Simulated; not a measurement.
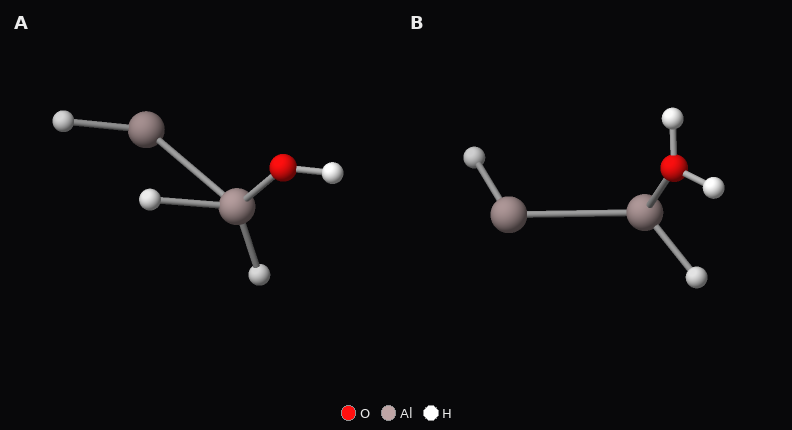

2 stationary structures of one formula. Geometries: PBE0-D4/def2-TZVP. Electronic energies: ωB97M-V/def2-TZVPP, without zero-point energy. No frequency run is at hand to confirm each as a minimum. Each is one conformer, not always the lowest.

Rank them by energy, lowest first.

Answer. A is lowest (C1); B lies 45.1 kcal/mol above it (C1).

Give E(B) − E(A) in kcal/mol at these levels too: ωB97M-V/def2-TZVPP; B3LYP-D4/def2-TZVPP; r2SCAN-D4/def2-TZVPP; RHF-CCSD(T) (frozen core)/def2-TZVPP; PBE-D4/def2-TZVPP; PBE0-D4/def2-TZVP; PBE0-D4/def2-TZVPP.

```
                               level  E(B) − E(A) (kcal/mol)
                  ωB97M-V/def2-TZVPP                   +45.1
                 B3LYP-D4/def2-TZVPP                   +43.1
                r2SCAN-D4/def2-TZVPP                   +44.8
RHF-CCSD(T) (frozen core)/def2-TZVPP                   +41.8
                   PBE-D4/def2-TZVPP                   +39.5
                   PBE0-D4/def2-TZVP                   +42.2
                  PBE0-D4/def2-TZVPP                   +41.5
```

Timing: 14 timed runs behind this (inputs of 7 atoms) took 2.8 to 43 s of wall time each (median 5.5 s), on 2 threads of Intel Xeon Platinum 8175M. Among them: PBE-D4/def2-TZVPP (2 runs), 2.8 s each; PBE0-D4/def2-TZVP (2 runs), 41 to 43 s each. Each time covers all that its run computed. The hosts were shared with other jobs. The program was a development build.
